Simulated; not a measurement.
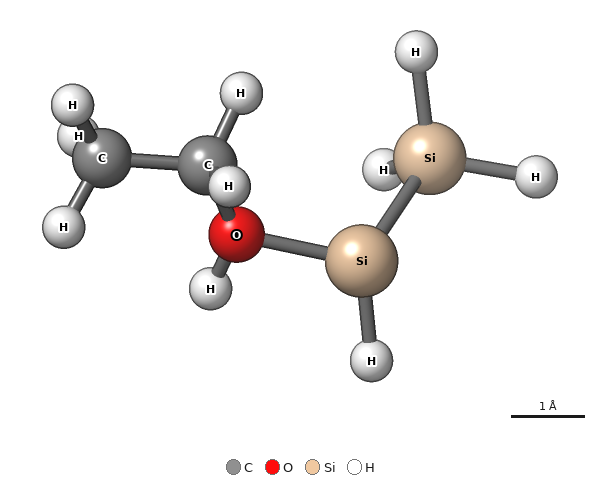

**Figure 1.** The starting structure (ball-and-stick view, seen at a tilt).

## Geometry relaxation, with input and output: C2H10OSi2 (part 1 of 2)

- system: C2H10OSi2
- method: RKS LDA/STO-3G

It belongs to a series of runs on one base structure; here: end point B relaxed.

### Output
```
The last accepted step is kept in [file] (removed where the run ends without a failure and the disk answers)
Engine: dft, aarch64-unknown-linux-gnu
Functional definition: SPW92
  exchange = slater_x
  correlation = pw_c
605 factors; integrals over basis functions are off by at most 1.4e-5 eV
mean field evaluation 1: about -19694.5865 eV, gradient 1.7e1 eV
mean field evaluation 2: about -19670.8611 eV, gradient 5.4e1 eV
mean field evaluation 4: about -19695.6409 eV, gradient 3.4e0 eV
mean field evaluation 8: about -19695.7003 eV, gradient 5.7e-2 eV
mean field evaluation 16: about -19695.5828 eV, gradient 8.6e-5 eV
mean field -19695.58284812 eV, -723.7993195227 hartree, gradient 8.6e-5 eV, S^2 0.000000; 1 other end points of the search recorded, 0 dependent functions left out
the calculation of the forces begins
reference -19695.58287543 eV, -723.7993205267 hartree; 29, 29 occupied and 14, 14 virtual orbitals, 605 factors
relax step   1: F+E_penalty+E_count = -19695.58284812 eV  Δ(F+E_penalty+E_count) = +0.000e0 eV  max|allowed force component| = 5.227e0 eV/Å  Δτ_max = 0.0000 Å  (45 SCF iters, accepted)
these checks for a lower state are left out or cut short: starts, cluster_reference, orbital_swaps, neighbouring_geometries, increment
605 factors; integrals over basis functions are off by at most 1.3e-5 eV
mean field -19697.52575256 eV, -723.8707199442 hartree, gradient 1.9e-5 eV, S^2 0.000000; 0 other end points of the search recorded, 0 dependent functions left out
[... from here on the field's lines of each further geometry are left out, up to the last ...]
relax step   2: F+E_penalty+E_count = -19697.52575256 eV  Δ(F+E_penalty+E_count) = -1.943e0 eV  max|allowed force component| = 2.300e0 eV/Å  Δτ_max = 0.1946 Å  (24 SCF iters, accepted)
relax step   3: F+E_penalty+E_count = -19698.44244640 eV  Δ(F+E_penalty+E_count) = -9.167e-1 eV  max|allowed force component| = 1.079e0 eV/Å  Δτ_max = 0.1949 Å  (24 SCF iters, accepted)
relax step   4: F+E_penalty+E_count = -19698.64389688 eV  Δ(F+E_penalty+E_count) = -2.015e-1 eV  max|allowed force component| = 1.498e0 eV/Å  Δτ_max = 0.1681 Å  (24 SCF iters, accepted)
relax step   5: F+E_penalty+E_count = -19698.71791759 eV  Δ(F+E_penalty+E_count) = -7.402e-2 eV  max|allowed force component| = 5.814e-1 eV/Å  Δτ_max = 0.2000 Å  (24 SCF iters, accepted)
relax step   6: F+E_penalty+E_count = -19698.76196313 eV  Δ(F+E_penalty+E_count) = -4.405e-2 eV  max|allowed force component| = 1.036e-1 eV/Å  Δτ_max = 0.0768 Å  (26 SCF iters, accepted)
relax step   7: F+E_penalty+E_count = -19698.77073517 eV  Δ(F+E_penalty+E_count) = -8.772e-3 eV  max|allowed force component| = 9.702e-2 eV/Å  Δτ_max = 0.1373 Å  (26 SCF iters, accepted)
relax step   8: F+E_penalty+E_count = -19698.77467667 eV  Δ(F+E_penalty+E_count) = -3.942e-3 eV  max|allowed force component| = 1.590e-1 eV/Å  Δτ_max = 0.0562 Å  (26 SCF iters, accepted)
relax step   9: F+E_penalty+E_count = -19698.78113623 eV  Δ(F+E_penalty+E_count) = -6.460e-3 eV  max|allowed force component| = 5.863e-2 eV/Å  Δτ_max = 0.1010 Å  (26 SCF iters, accepted)
relax step  10: F+E_penalty+E_count = -19698.79102632 eV  Δ(F+E_penalty+E_count) = -9.890e-3 eV  max|allowed force component| = 2.416e-1 eV/Å  Δτ_max = 0.1954 Å  (23 SCF iters, accepted)
relax step  11: F+E_penalty+E_count = -19698.79723409 eV  Δ(F+E_penalty+E_count) = -6.208e-3 eV  max|allowed force component| = 1.734e-1 eV/Å  Δτ_max = 0.0485 Å  (26 SCF iters, accepted)
relax step  12: F+E_penalty+E_count = -19698.79984567 eV  Δ(F+E_penalty+E_count) = -2.612e-3 eV  max|allowed force component| = 3.026e-1 eV/Å  Δτ_max = 0.1250 Å  (25 SCF iters, accepted)
relax step  13: F+E_penalty+E_count = -19698.80662450 eV  Δ(F+E_penalty+E_count) = -6.779e-3 eV  max|allowed force component| = 2.619e-1 eV/Å  Δτ_max = 0.0563 Å  (26 SCF iters, accepted)
relax step  14: F+E_penalty+E_count = -19698.81114109 eV  Δ(F+E_penalty+E_count) = -4.517e-3 eV  max|allowed force component| = 5.233e-2 eV/Å  Δτ_max = 0.0449 Å  (26 SCF iters, accepted)
relax step  15: F+E_penalty+E_count = -19698.80774761 eV  Δ(F+E_penalty+E_count) = +3.393e-3 eV  max|allowed force component| = 1.562e-1 eV/Å  Δτ_max = 0.0445 Å  (26 SCF iters, rejected (line search))
relax step  16: F+E_penalty+E_count = -19698.81185905 eV  Δ(F+E_penalty+E_count) = -7.180e-4 eV  max|allowed force component| = 3.893e-2 eV/Å  Δτ_max = 0.0222 Å  (26 SCF iters, accepted)
relax step  17: F+E_penalty+E_count = -19698.81230583 eV  Δ(F+E_penalty+E_count) = -4.468e-4 eV  max|allowed force component| = 3.566e-2 eV/Å  Δτ_max = 0.0358 Å  (26 SCF iters, accepted)
relax step  18: F+E_penalty+E_count = -19698.81241709 eV  Δ(F+E_penalty+E_count) = -1.113e-4 eV  max|allowed force component| = 1.568e-2 eV/Å  Δτ_max = 0.0087 Å  (20 SCF iters, accepted)
relax step  19: F+E_penalty+E_count = -19698.81253139 eV  Δ(F+E_penalty+E_count) = -1.143e-4 eV  max|allowed force component| = 2.178e-2 eV/Å  Δτ_max = 0.0256 Å  (27 SCF iters, accepted)
relax step  20: F+E_penalty+E_count = -19698.81267589 eV  Δ(F+E_penalty+E_count) = -1.445e-4 eV  max|allowed force component| = 2.117e-2 eV/Å  Δτ_max = 0.0282 Å  (26 SCF iters, accepted)
relax step  21: F+E_penalty+E_count = -19698.81268010 eV  Δ(F+E_penalty+E_count) = -4.215e-6 eV  max|allowed force component| = 3.589e-2 eV/Å  Δτ_max = 0.0421 Å  (26 SCF iters, accepted)
relax step  22: F+E_penalty+E_count = -19698.81295872 eV  Δ(F+E_penalty+E_count) = -2.786e-4 eV  max|allowed force component| = 3.988e-2 eV/Å  Δτ_max = 0.0087 Å  (19 SCF iters, accepted)
relax step  23: F+E_penalty+E_count = -19698.81306806 eV  Δ(F+E_penalty+E_count) = -1.093e-4 eV  max|allowed force component| = 3.404e-2 eV/Å  Δτ_max = 0.0106 Å  (19 SCF iters, accepted)
relax step  24: F+E_penalty+E_count = -19698.81320891 eV  Δ(F+E_penalty+E_count) = -1.408e-4 eV  max|allowed force component| = 2.605e-2 eV/Å  Δτ_max = 0.0304 Å  (26 SCF iters, accepted)
relax step  25: F+E_penalty+E_count = -19698.81330397 eV  Δ(F+E_penalty+E_count) = -9.506e-5 eV  max|allowed force component| = 2.604e-2 eV/Å  Δτ_max = 0.0247 Å  (26 SCF iters, accepted)
relax step  26: F+E_penalty+E_count = -19698.81338262 eV  Δ(F+E_penalty+E_count) = -7.865e-5 eV  max|allowed force component| = 2.406e-2 eV/Å  Δτ_max = 0.0261 Å  (26 SCF iters, accepted)
the calculation of the forces begins
reference -19698.81342219 eV, -723.9180409301 hartree; 29, 29 occupied and 14, 14 virtual orbitals, 609 factors
relax step  27: F+E_penalty+E_count = -19698.81339620 eV  Δ(F+E_penalty+E_count) = -1.358e-5 eV  max|allowed force component| = 1.820e-2 eV/Å  Δτ_max = 0.0353 Å  (26 SCF iters, accepted)
```

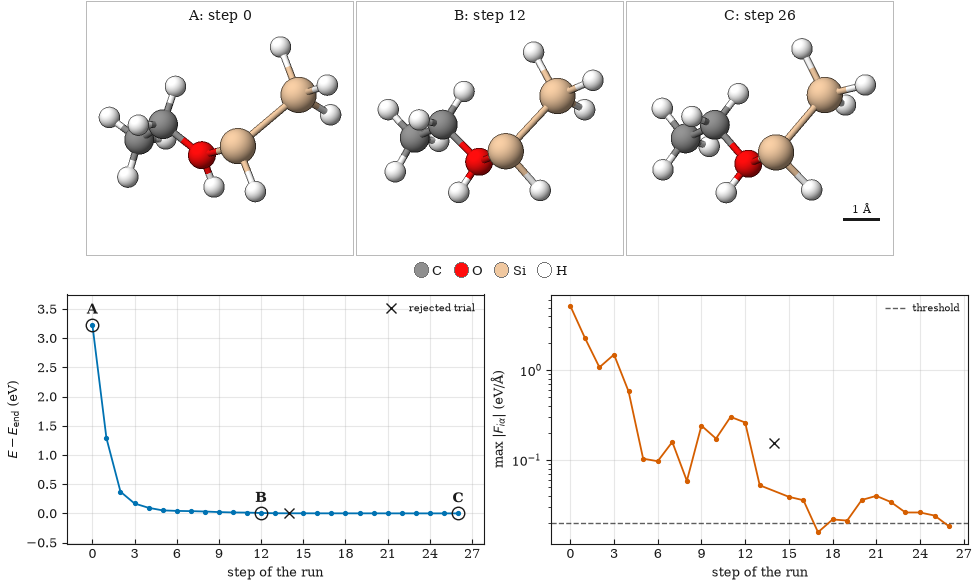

**Figure 2.** Frames of the relaxation (ball-and-stick view, seen at a tilt) above the curves, on which the letters mark them (the first geometry is step 0 here and step 1 in the log).

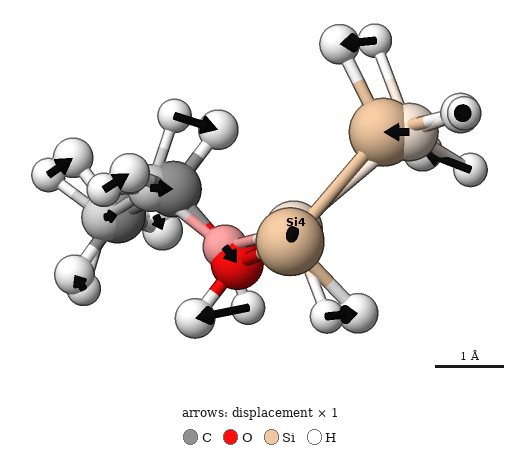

**Figure 3.** Start (faint) and end (solid) with the displacements as black arrows, at true length (ball-and-stick view, seen at a tilt). The two geometries are laid on each other by the best rigid fit. H11 moves most after the best rigid fit: 0.91 Å. Largest moves by element: H 0.91 Å, Si 0.44 Å, C 0.34 Å, O 0.31 Å. Among the contacts that change: O3–Si4 1.772 → 1.963 Å, Si5–H13 1.531 → 1.457 Å, C2–O3 1.412 → 1.485 Å, C1–C2 1.460 → 1.532 Å. Among the angles that change: C2–O3–H11 141.1° → 103.2°, O3–Si4–H12 108.4° → 86.5°, Si5–Si4–H12 111.9° → 90.2°. After 26 geometry steps the energy has fallen by 3.231 eV. The largest force component goes from 5.2 to 0.018 eV/Å. The line search rejected the trial step at point 14 (counted from 0) and went back. (Atoms are counted from 1 in the order of the input.)

```
609 factors; integrals over basis functions are off by at most 2.7e-5 eV
mean field -19698.81339620 eV, -723.9180399749 hartree, gradient 1.2e-5 eV, S^2 0.000000; 1 other end points of the search recorded, 0 dependent functions left out
the calculation of the forces begins
reference -19698.81342219 eV, -723.9180409301 hartree; 29, 29 occupied and 14, 14 virtual orbitals, 609 factors
Total energy: -19698.81342219 eV, -723.9180409301 hartree
Atom 0 at    -2.278846    -0.442580    -0.950077 Å, force    -0.000344    -0.002414    -0.002477 eV/Å
Atom 1 at    -0.898999    -0.553336    -0.293688 Å, force     0.004060    -0.000058    -0.000749 eV/Å
Atom 2 at     0.115211     0.194185    -1.080295 Å, force    -0.002861     0.005210     0.002267 eV/Å
Atom 3 at     1.927000    -0.244394    -0.464290 Å, force     0.003791     0.013447     0.008252 eV/Å
Atom 4 at     1.610828     1.068873     1.392089 Å, force     0.010531    -0.000428     0.017027 eV/Å
Atom 5 at    -2.278770    -0.908448    -1.949954 Å, force    -0.000337    -0.001439    -0.002041 eV/Å
Atom 6 at    -3.018746    -0.967991    -0.324608 Å, force    -0.002058    -0.000829     0.003071 eV/Å
Atom 7 at    -2.581513     0.612627    -1.042988 Å, force     0.000356     0.002526     0.000148 eV/Å
Atom 8 at    -0.566834    -1.613063    -0.184724 Å, force    -0.004212     0.000180    -0.000413 eV/Å
Atom 9 at    -0.871317    -0.075456     0.709513 Å, force     0.000945     0.001370     0.002722 eV/Å
Atom 10 at     0.046948    -0.228828    -2.014249 Å, force    -0.000874    -0.004867    -0.009407 eV/Å
Atom 11 at     2.380333     0.950582    -1.239961 Å, force    -0.001675    -0.004561    -0.009657 eV/Å
Atom 12 at     0.901173     2.326444     1.194152 Å, force     0.005713    -0.015298     0.002294 eV/Å
Atom 13 at     0.866811     0.418993     2.461965 Å, force     0.005166     0.010146    -0.007275 eV/Å
Atom 14 at     2.871031     1.444772     2.011616 Å, force    -0.018200    -0.002984    -0.003764 eV/Å
Dipole moment:    -0.937484    -0.366111    -0.566953 e Å
```

### Trajectory as extended XYZ (Å, eV, eV/Å), 15 of the 27 frames kept, from step=1 to step=27
```
15
Properties=species:S:1:pos:R:3:forces:R:3 step=1 energy=-19695.58285
C    -2.2934   -0.6404   -1.0193   -2.9819   3.5912  -1.4851
C    -1.0141   -0.8704   -0.3551   -0.5738   0.2370   0.5482
O    -0.0804    0.0392   -0.8986    3.1091   2.5835   0.9169
Si    1.5884   -0.0032   -0.3052    2.8030  -5.2268   4.7294
Si    1.7963    1.4001    1.4880   -0.9663   1.3292  -0.7480
H    -2.2570   -0.7084   -2.1165    0.2749  -0.6066  -0.0927
H    -3.0887   -1.2686   -0.6510   -0.6005  -0.6813   0.3623
H    -2.6206    0.4550   -0.8629    0.3289  -1.6539   0.1360
H    -0.7050   -1.8867   -0.5094    1.0975  -1.6160  -0.2480
H    -1.1170   -0.7226    0.7514    0.3944   0.2953  -0.2381
H     0.0594    0.6194   -1.6885   -3.0134   0.0284  -2.1287
H     2.4613    0.3711   -1.3826   -0.4304   2.0692  -1.2051
H     1.4765    2.8495    1.1145    0.4677  -0.9074   1.0014
H     0.8357    1.0434    2.6225    1.0319   0.3679  -1.2078
H     3.1829    1.3050    2.0372   -0.9409   0.1901  -0.3405
15
Properties=species:S:1:pos:R:3:forces:R:3 step=3 energy=-19698.44245
C    -2.3489   -0.5685   -1.0587    0.1392  -0.4760  -0.1351
C    -1.0091   -0.8346   -0.3731   -0.1329  -0.1274  -0.2387
O     0.0197    0.1233   -0.7795    0.3255   1.0520  -0.3250
Si    1.7460   -0.3247   -0.1534    0.9019   0.5783  -0.4693
Si    1.7844    1.3954    1.4113    0.1909  -0.6478  -0.0089
H    -2.2612   -0.7290   -2.1455   -0.0665   0.0241  -0.0365
H    -3.0998   -1.2742   -0.6599    0.0499   0.1216  -0.0532
H    -2.6713    0.4538   -0.8607   -0.2565   0.4308   0.0596
H    -0.6391   -1.8790   -0.5481   -0.0103   0.2136  -0.1107
H    -1.0919   -0.6979    0.7313    0.0155   0.0082  -0.0701
H    -0.0695    0.5529   -1.7234   -0.5540  -1.0795   0.8039
H     2.3329    0.5291   -1.3076   -0.4784  -0.4021   0.8603
H     1.5155    2.7998    1.1459    0.0082   0.0572  -0.1366
H     0.9017    1.0783    2.5302    0.0455   0.0869  -0.0961
H     3.1149    1.3576    2.0156   -0.1778   0.1600  -0.0436
15
Properties=species:S:1:pos:R:3:forces:R:3 step=5 energy=-19698.71792
C    -2.3337   -0.5477   -1.0647   -0.1268  -0.1708   0.0512
C    -0.9956   -0.8132   -0.3620   -0.4028   0.1315   0.0422
O    -0.0459    0.2787   -0.6909    0.1121  -0.4119   0.5814
Si    1.7558   -0.3271   -0.1465   -0.0959  -0.1321  -0.3451
Si    1.8238    1.3061    1.4513    0.0590   0.2912  -0.1560
H    -2.2338   -0.6537   -2.1583    0.0171   0.0286   0.0083
H    -3.0713   -1.2891   -0.7152   -0.0150   0.0144  -0.0383
H    -2.7142    0.4591   -0.8286    0.0423   0.0066   0.0203
H    -0.5789   -1.8173   -0.6267    0.1409   0.2361  -0.0746
H    -1.1021   -0.7760    0.7441    0.0239   0.0476  -0.0348
H    -0.1143    0.3465   -1.7062    0.1876  -0.0527  -0.3515
H     2.2499    0.6103   -1.2068    0.0829   0.0540   0.1681
H     1.5498    2.6427    0.9462   -0.0379   0.0717   0.0836
H     0.8797    1.1438    2.5527    0.1915  -0.0536  -0.0450
H     3.1550    1.4194    2.0361   -0.1789  -0.0608   0.0902
15
Properties=species:S:1:pos:R:3:forces:R:3 step=7 energy=-19698.77073
C    -2.3565   -0.5348   -1.0484   -0.0597  -0.0524   0.0476
C    -1.0158   -0.8004   -0.3542    0.0169   0.0354  -0.0663
O    -0.0216    0.2281   -0.7542    0.0375   0.0043   0.0970
Si    1.7838   -0.3148   -0.1774    0.0149   0.0124  -0.0653
Si    1.8211    1.3267    1.4286   -0.0843  -0.0030  -0.0277
H    -2.2508   -0.5810   -2.1451    0.0274  -0.0009  -0.0201
H    -3.0788   -1.3098   -0.7422   -0.0064   0.0389   0.0061
H    -2.7522    0.4538   -0.7649   -0.0038  -0.0163  -0.0067
H    -0.6066   -1.8112   -0.5915   -0.0169   0.0075   0.0113
H    -1.0979   -0.7081    0.7497    0.0194   0.0283  -0.0122
H    -0.0320    0.1762   -1.7803    0.0556  -0.0241   0.0310
H     2.2856    0.6583   -1.1986   -0.0171  -0.0111   0.0064
H     1.5136    2.6860    1.0067   -0.0037   0.0074   0.0048
H     0.9074    1.0884    2.5349   -0.0043  -0.0170   0.0019
H     3.1250    1.4250    2.0612    0.0245  -0.0096  -0.0077
```

The LDA/STO-3G relaxation behind this (15 atoms in its input) needed 57 s of wall time on one thread of Arm Neoverse V2, with a peak memory of 0.13 GiB. The command was `dft run input.yaml --threads 1 --pin off --max-ram 2048MiB --backend cpu --events-out ev --progress --plain --runs-dir out`. The host was shared, so the time is rough. The program was a development build.
